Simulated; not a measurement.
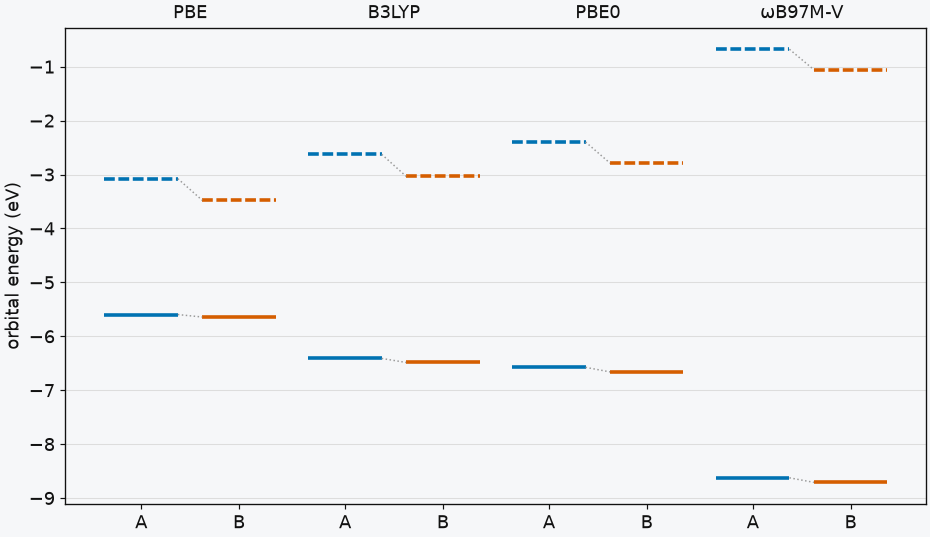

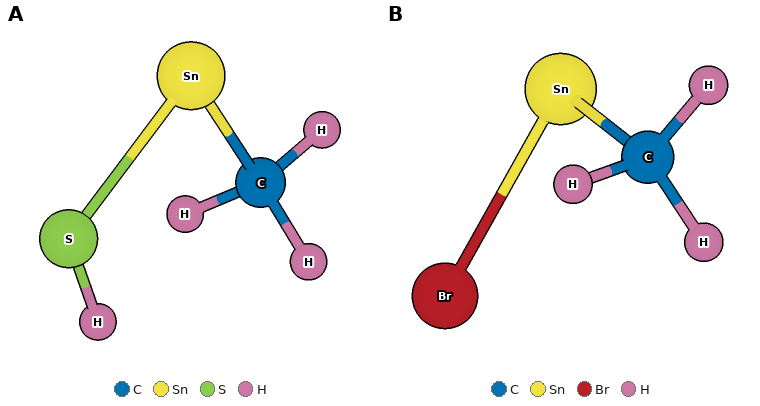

One change: A, CH₄SSn (SMILES [CH3][Sn][SH]), becomes B, CH₃BrSn (SMILES [CH3][Sn][Br]). SH on Sn is replaced by Br. HOMO (solid) and LUMO (dashed) computed in def2-TZVPP at PBE0-D4/def2-TZVP geometries, both minima by their frequencies, gas phase.

### What does the change do to HOMO and LUMO?

PBE: the HOMO falls by 0.05 eV, the LUMO falls by 0.40 eV, and the separation goes from 2.52 to 2.16 eV. B3LYP: the HOMO falls by 0.08 eV, the LUMO falls by 0.41 eV, and the separation goes from 3.78 to 3.45 eV. PBE0: the HOMO falls by 0.08 eV, the LUMO falls by 0.39 eV, and the separation goes from 4.18 to 3.87 eV. ωB97M-V: the HOMO falls by 0.08 eV, the LUMO falls by 0.38 eV, and the separation goes from 7.95 to 7.65 eV.

### Do the functionals agree on the effect?

They agree on the direction for both levels; the HOMO shift lies between −0.08 and −0.05 eV and the LUMO shift between −0.41 and −0.38 eV, while the separations themselves differ by up to 5.5 eV between functionals.

Caveats: core potentials past krypton; spin-orbit coupling is left out, and with Sn it can shift these values.
